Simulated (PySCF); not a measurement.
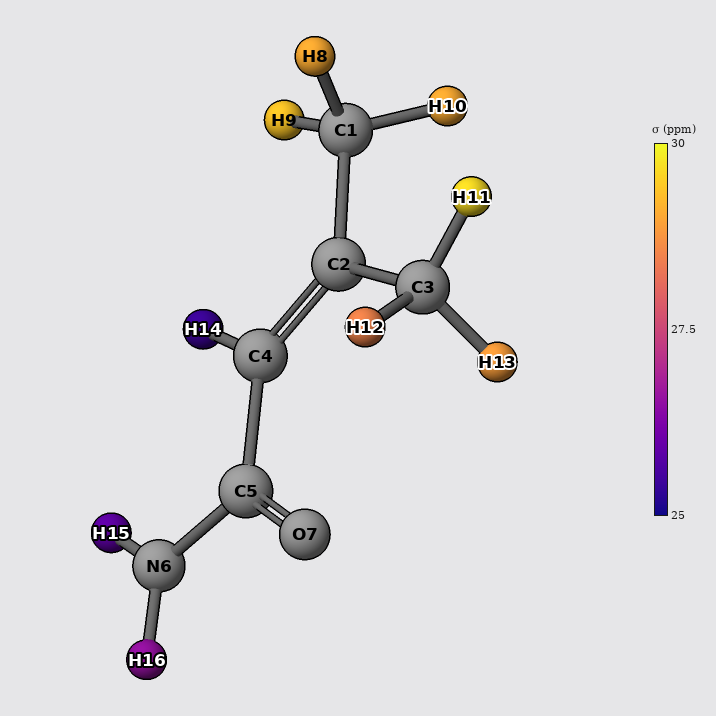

Atoms are coloured by their isotropic NMR shieldings (H only, the others grey). Computed geometry: PBE0-D3(BJ)/def2-SVP optimisation. No frequency run is at hand to confirm it as a minimum. Level of theory: GIAO PBE0/pcSseg-1 NMR shielding, non-relativistic, IEF-PCM dimethylsulfoxide (PySCF 2.14.0).

List the isotropic NMR shieldings of the H atoms.

| atom | σ (ppm) |
| --- | --- |
| H8 | 29.07 |
| H9 | 29.40 |
| H10 | 29.08 |
| H11 | 29.67 |
| H12 | 28.51 |
| H13 | 28.87 |
| H14 | 25.46 |
| H15 | 25.86 |
| H16 | 26.57 |

Run time: the PBE0/pcSseg-1 NMR shielding run behind this (16 atoms in its input) took 16 s of wall time on one thread of Arm Neoverse V2, with a peak memory of 0.93 GiB. The host was shared, so the time is rough.
